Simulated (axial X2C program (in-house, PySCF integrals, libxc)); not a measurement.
## SnH: relativistic diatomic calculation

System: SnH, single determinant with M_S = 3/2 and |Λ| = 0 (not the lowest found).
Method: PBE0, spin-free X2C-1e, Sn dyall-v3z, H dyall-v3z (cores contracted) (axial X2C program (in-house, PySCF integrals, libxc)).

The input:
```
{"zs": [50, 1], "q": 0, "bas": ["dyall-v3z", "dyall-v3z"], "levels": ["PBE0", "HF", "PBE50", "B97-3"], "cc": false, "r0": 1.72, "npts": 10, "nst": 2, "ntry": 6}
```

The line is the task of a batch: nuclear charges, charge, bases, the levels to run, a first guess of the distance and further settings. This report covers PBE0 without spin-orbit coupling. The log is that of the reference distance 1.784 Å, started from orbitals converged before.

Launched within a batch (the task file carries these settings):
```bash
python <driver script> task.json out
```

The program's output:
```
spin-free X2C-1e  PBE0
basis functions 116  fitting functions 641  grid points 5072
iter        total energy     max residual
   1      -6176.741342508     1.27e-05
   2      -6176.741342510     8.56e-06
   3      -6176.741342511     3.13e-06
converged
one-electron -8521.42119740  Coulomb 2496.55366442  exact exchange -41.07274632  xc functional -125.63226306  nuclear repulsion 14.83119986
```

The points of the curve:

```csv
R (Å),E (hartree),"dipole (D; origin at the first atom, positive when the second is positive)",highest filled (eV),lowest empty (eV)
1.552,−6176.731587,0.01,−5.39,−4.94
1.623,−6176.737682,0.01,−5.36,−5.01
1.677,−6176.740146,0.02,−5.34,−5.04
1.730,−6176.741251,0.03,−5.32,−5.06
1.784,−6176.741343,0.06,−5.29,−5.08
1.846,−6176.740539,0.09,−5.26,−5.07
1.909,−6176.739093,0.13,−5.23,−5.05
1.989,−6176.736733,0.20,−5.19,−4.99
2.087,−6176.733632,0.28,−5.14,−4.87
```

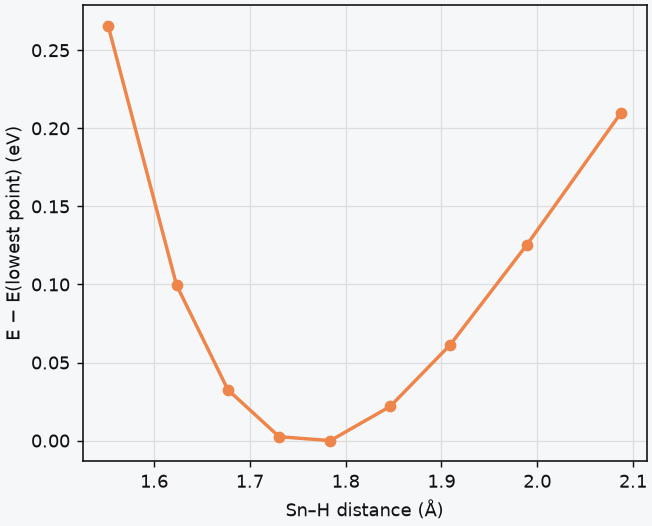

*Energy at 9 bond lengths, for one set of occupations held fixed; the line joins the points.*

A polynomial of degree 6 through 9 points gives rₑ = 1.762 Å, ωₑ = 1471 cm⁻¹, ωₑxₑ = 86 cm⁻¹ and Bₑ = 5.431 cm⁻¹. The minimum lies 0.70 eV below Sn + H, each computed as one determinant at the same level.

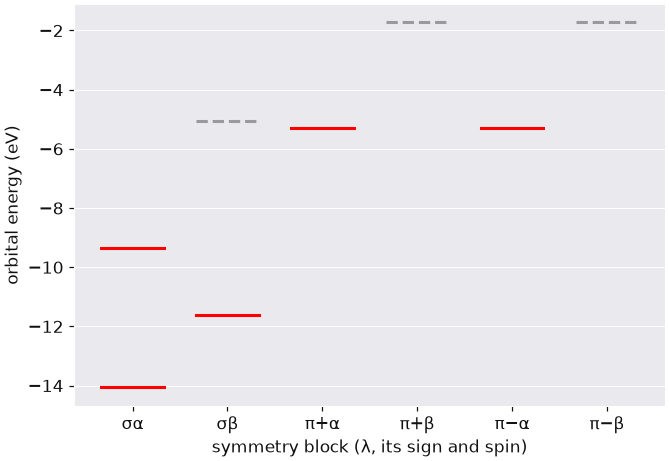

*Orbital energies near the frontier at 1.78 Å, filled (solid) and empty (dashed); a label such as π−α means λ = −1 and α spin.*

The highest filled orbital (π+α; 97 % Sn p, 2 % H p) lies at −5.29 eV, the lowest empty one (σβ; 45 % Sn p, 26 % H s) at −5.08 eV.

Results in brief:

| quantity | value |
| --- | --- |
| outcome | converged |
| bond length rₑ | 1.762 Å |
| ωₑ | 1471 cm⁻¹ |
| energy at the minimum | −6176.74141 hartree |
| depth below the fragments | 0.70 eV |
| largest ⟨S²⟩ along the curve | 3.76 |
| hardware | 1 thread of Arm Neoverse N1, 98 GiB of memory available, shared host |
| wall time | 3.5 s |

Remarks:

Limits: 9 of the 10 points asked for were kept.
